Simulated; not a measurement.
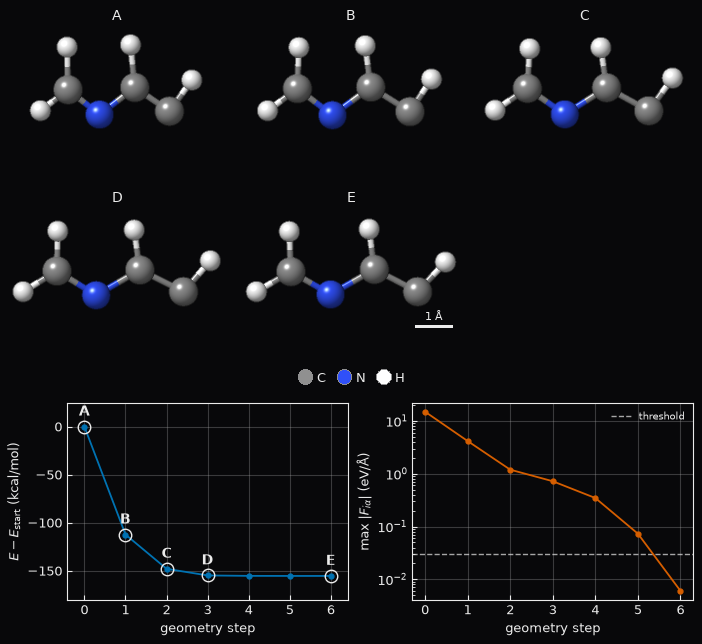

Frames of a relaxation of C₃H₄N (charge −1), marked on the history of the run. Style: ball-and-stick. Shown face on.



Theory: RKS PBE-D4/def2-SVPD.

Input file:
```yaml
crystal:
  periodic: [false, false, false]
  atoms:
    - {symbol: C, position_ang: [0.022385, 1.501327, -0.900351]}
    - {symbol: C, position_ang: [-0.134192, 0.581318, -0.173620]}
    - {symbol: N, position_ang: [0.605947, -0.334981, -0.547358]}
    - {symbol: C, position_ang: [0.406496, -1.172841, 0.184059]}
    - {symbol: H, position_ang: [-0.692631, 2.077297, -0.359517]}
    - {symbol: H, position_ang: [-0.852174, 0.453239, 0.780245]}
    - {symbol: H, position_ang: [0.979365, -1.890308, -0.100449]}
    - {symbol: H, position_ang: [-0.335196, -1.215051, 1.116990]}
basis:
  gaussian: {orbitals: def2-SVPD}
total_charge: -1
hamiltonian: {xc: pbe, dispersion: d4}
relax: {f_tol: 0.03, max_steps: 250}
```

Launched with:
```bash
dft run in.yaml --threads 2 --pin off --events-out ev --progress --plain --max-ram 4352MiB
```

Q: Describe the path.

A: The energy falls by 155.3 kcal/mol in 6 geometry steps. The largest force component goes from 15 to 0.006 eV/Å. The atom that moves furthest after the best rigid fit is H5 (0.55 Å). By element the largest moves are H 0.55 Å, C 0.40 Å, N 0.10 Å. Some distances before and after: C1–N3 1.959 → 2.439 Å, C2–C4 1.870 → 2.337 Å, C1–C2 1.183 → 1.371 Å, C2–N3 1.236 → 1.402 Å. Bond angles that change, for instance: C2–N3–C4 104.4° → 120.6°, N3–C4–H7 104.9° → 120.1°, C1–C2–N3 108.2° → 123.1°. The run took 13 s on 2 threads of Arm Neoverse V1, with other jobs on the host. From step 0 to 1: H7 moves most (0.19 Å), energy −112.2 kcal/mol. From step 1 to 2: H5 moves most (0.20 Å), energy −35.6 kcal/mol. From step 2 to 3: H5 moves most (0.16 Å), energy −6.90 kcal/mol. From step 3 to 6: H8 moves most (0.07 Å), energy −0.52 kcal/mol.

```
step  E − E(0), kcal/mol  largest force component, eV/Å
   0                0.00                        15.0099
   1             -112.25                         4.1743
   2             -147.88                         1.1968
   3             -154.79                         0.7219
   4             -155.23                         0.3471
   5             -155.31                         0.0732
   6             -155.31                         0.0060
```
